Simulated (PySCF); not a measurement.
**EPR calculation, with input and output: C₂H₈SSi₂**

C₂H₈SSi₂, multiplicity 3, SMILES [SiH3]C[C]S[SiH3], computed with UKS B3LYP, IGLO-III on C S Si, pcH-1 on H, non-relativistic, mean-field spin-orbit, GIAO (PySCF 2.14.0).

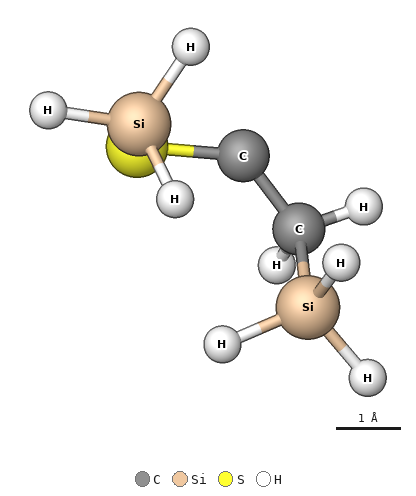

The structure (ball-and-stick view, seen at a tilt). Bond lengths as drawn: C–C 1.47 Å, C–H 1.10 to 1.11 Å, C–S 1.70 Å, C–Si 1.91 Å, H–Si 1.49 to 1.50 Å and S–Si 2.17 Å.

The input:
```
{"job": {"kind": "epr"}, "charge": 0, "multiplicity": 3}
C     -0.289638     1.107698    -0.913932
C     -1.565520     0.691193    -0.320441
Si    -1.435130    -0.802531     0.856886
S      1.156597     1.714321    -0.251169
Si     2.426784    -0.045453    -0.351242
H     -2.034093     1.522732     0.245601
H     -2.279217     0.424242    -1.119832
H     -2.794706    -1.156955     1.369886
H     -0.867654    -1.974952     0.125561
H     -0.547476    -0.467998     2.009955
H      1.882634    -1.134594     0.509987
H      3.763751     0.393948     0.144926
H      2.523875    -0.518141    -1.761139
```

The first line tells a small driver script what to run in PySCF; the rest is the geometry in Å.

Machine: 1 CPU thread, shared host.

Command:
```bash
OMP_NUM_THREADS=1 python <driver script> task.json out
```

The program's output:
```
UKS, coarse grid
  cycle   1  E = -1058.18238752  |g| = 2.60e-01
  cycle   2  E = -1058.17657224  |g| = 2.61e-01
  cycle   3  E = -1058.20808089  |g| = 9.08e-02
  cycle   4  E = -1058.21247239  |g| = 3.99e-02
  cycle   5  E = -1058.21330398  |g| = 8.63e-03
  cycle   6  E = -1058.21337129  |g| = 3.48e-03
  cycle   7  E = -1058.21338091  |g| = 1.18e-03
  cycle   8  E = -1058.21338217  |g| = 4.36e-04
UKS, final grid
  cycle   1  E = -1058.21337492  |g| = 5.41e-04
  cycle   2  E = -1058.21337476  |g| = 7.64e-04
  cycle   3  E = -1058.21337509  |g| = 9.33e-05
  cycle   4  E = -1058.21337509  |g| = 2.69e-05
E = -1058.21337509 Eh   <S^2> = 2.0098 (exact 2.0000)
g shifts (ppm)      1          2          3
  rmc          -164       -164       -164
  gc             30         32        -19
  oz_so        -463        197       2179
  total        -597         65       1996
hyperfine (MHz)  atom isotope    a_iso     a_fc   dipolar eigenvalues
    0   13C     242.36     242.41    -66.24     20.03     46.21
    1   13C       9.80       9.79     -4.20     -2.94      7.14
    2  29Si     -58.11     -58.19     -9.73      4.63      5.10
    3   33S      18.19      18.36    -13.30     -6.69     20.00
    4  29Si     -61.49     -61.59     -9.44      4.24      5.19
    5    1H      72.24      72.23     -4.71     -2.87      7.58
    6    1H      30.02      30.03     -5.09     -4.85      9.94
    7    1H      10.99      10.99     -1.42     -0.85      2.27
    8    1H      -1.87      -1.87     -2.07     -1.38      3.45
    9    1H      -0.96      -0.96     -1.89     -1.12      3.01
   10    1H       2.08       2.08     -2.03     -1.21      3.24
   11    1H      14.09      14.09     -1.58     -1.02      2.60
   12    1H       2.31       2.31     -2.27     -1.40      3.66
zero-field splitting (cm-1)  D = 0.6525  E = 0.0532  (spin-spin 0.4833, spin-orbit 0.2125)
```

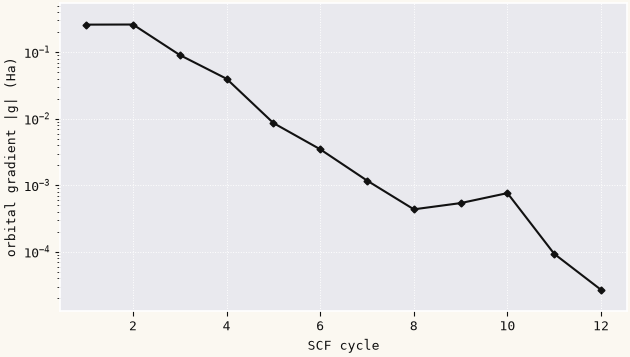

Convergence of the self-consistent field: orbital gradient |g| against the SCF cycle. All cycles printed in the log are drawn one after another.

Key numbers:

| quantity | value |
| --- | --- |
| outcome | converged |
| total energy | −1058.213375 hartree |
| ⟨S²⟩ | 2.010 |
| isotropic g | 2.0028 |
| wall time | 1.9 min |
| peak memory | 0.99 GiB |

Hardware: one thread of Arm Neoverse V1. The machine was shared with other jobs.
